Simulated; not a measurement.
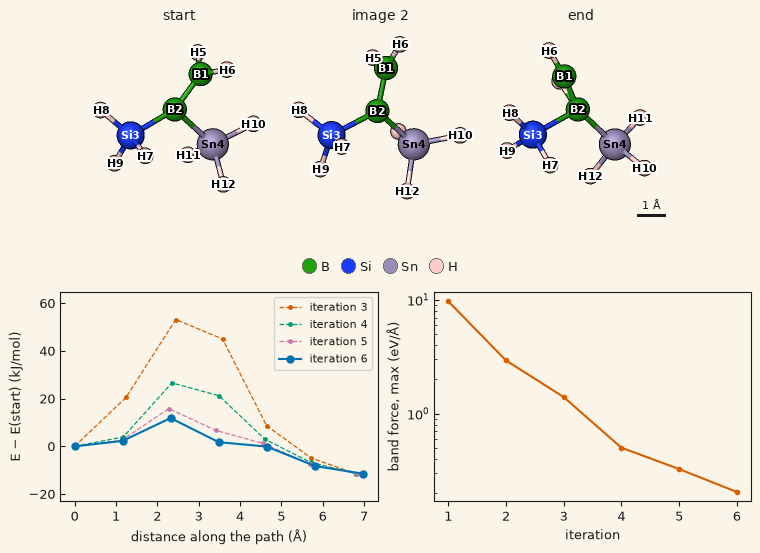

A nudged-elastic-band calculation for B2SnSiH8. Images are numbered from 0 (start) to 6 (end). The plot follows the band through its iterations. The picture is a ball-and-stick view, seen at a tilt.

Method: RKS r2SCAN-D4/def2-SVP. Run with 5 movable images; climbing image; force threshold 0.05 eV/Å; iteration limit 6; starting path through a guess of the saddle point.

### Did the band converge, and can the barrier be trusted?

The result isn't final. The band hadn't converged when the run stopped after 6 iterations. The largest component of the band force went from 9.7 to 0.21 eV/Å. The barrier read from it is provisional: over the last two iterations the highest image moved from 26.6 kJ/mol to 11.9 kJ/mol. The iteration limit was low. The first iteration put the highest image at 288.2 kJ/mol. The energy climbs by 11.9 kJ/mol to image 2 and then falls by 23.3 kJ/mol, so the end point sits at −11.5 kJ/mol.

Timing: the r2SCAN-D4/def2-SVP path search behind this (12 atoms in its input) lasted 1.8 min of wall time on 2 threads of Intel Xeon Platinum 8259CL (Skylake/Cascade Lake), with a peak memory of 0.2 GiB. The host was shared, so the time is rough. The program was a development build.
